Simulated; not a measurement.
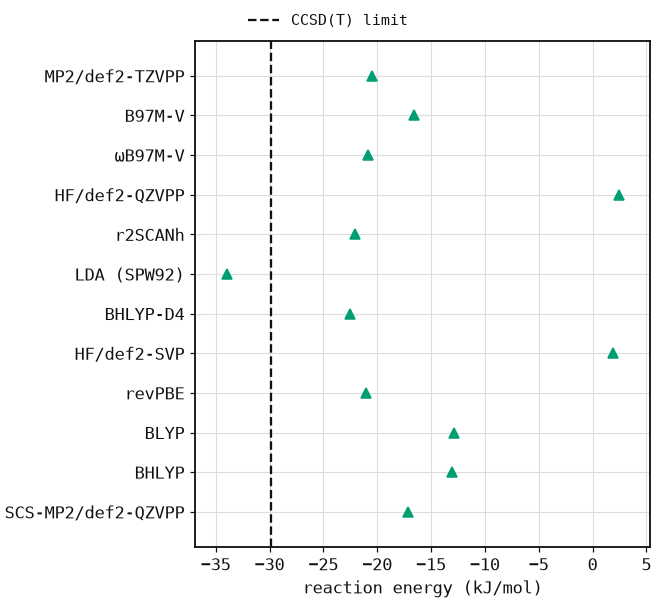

Electronic reaction energy of GaF₃ ([F][Ga]([F])[F]) + CH₄S (CS) → CH₃F₂GaS (C[S][Ga]([F])[F]) + HF (F) (SMILES in brackets) at several levels (functionals in def2-TZVPP unless a basis is named), isolated molecules at PBE0-D4 triple-zeta geometries, minima by their frequencies, no zero-point or thermal terms. The line is frozen-core CCSD(T) at the basis limit (MP2 extrapolated from triple and quadruple zeta, plus CCSD(T) less MP2 in a smaller set). No dispersion term is added to r2SCANh, revPBE, BLYP and BHLYP. The distance of MP2/def2-TZVPP, HF/def2-SVP and SCS-MP2/def2-QZVPP to the limit includes basis error. The limit lies 11.9 kJ/mol from CCSD(T)/def2-TZVPP, so the line itself is uncertain by a part of that.

Question: What do zero-point energy and temperature add?

Answer: Zero-point change 1.0 kJ/mol; at 298.15 K and 1 bar the CCSD(T) limit plus thermal terms gives an enthalpy of reaction of −24.7 and a free energy of −27.6 kJ/mol (harmonic PBE0-D4 modes, ideal gas).

Question: Give the values.

Answer:
```csv
level,kJ/mol,less CCSD(T) limit
MP2/def2-TZVPP,−20.5,9.4
B97M-V,−16.6,13.3
ωB97M-V,−20.8,9.0
HF/def2-QZVPP,2.4,32.2
r2SCANh,−22.1,7.7
LDA (SPW92),−34.0,−4.2
BHLYP-D4,−22.5,7.3
HF/def2-SVP,1.9,31.7
revPBE,−21.0,8.8
BLYP,−12.9,17.0
BHLYP,−13.0,16.8
SCS-MP2/def2-QZVPP,−17.1,12.7
CCSD(T) limit,−29.8,0.0
```

Note: no scalar relativity up to krypton; outer-core shells are correlated without core-valence functions, which makes the correlated values less sure; one conformer of each flexible molecule.
